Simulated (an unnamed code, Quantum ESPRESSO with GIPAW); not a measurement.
# What ³¹P NMR sees of each atom in Ca₃Al₆P₈O₃₂ glass

The model of aluminophosphate glass has 49 atoms (Ca₃Al₆P₈O₃₂). It was melted and quenched by classical molecular dynamics and then relaxed with PBEsol. Each point is one P atom, with its shielding from a GIPAW calculation (PBEsol, Quantum ESPRESSO) and the mean angle at its bridging oxygens. Qⁿ stands for a tetrahedron with n bridging oxygens.

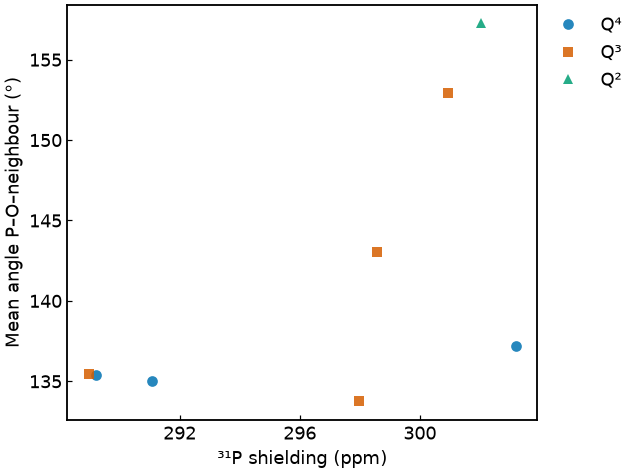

Q⁴ averages 294.5 ppm and Q³ 296.6 ppm. They overlap on this axis, so a line's position alone doesn't always tell them apart. Within each kind the angle alone explains little of the spread here (correlation 0.49): bond lengths and farther neighbours count as well. The cell is small and was quenched fast, so it shows how the kinds of atom differ, not how many of each a real glass holds.

Measured cost of this study's runs, whether or not they are used above (PBEsol, Ca3Al6P8O32, 49 atoms), on shared hosts:

| program | run | k-mesh | cutoff | hardware | wall time |
| --- | --- | --- | --- | --- | --- |
| unnamed code | cell relaxation | 2×2×2 | 420 eV | 4 threads of Arm Neoverse V1 | 16 min |
| unnamed code | SCF and fields at the nuclei | 2×2×2 | 420 eV | 4 threads of Arm Neoverse V1 | 44 s |

Each time is that of one step. Some steps read the files of earlier runs, which need not all be listed here.

[This study's Quantum ESPRESSO runs used a patched development version (8.0dev).]
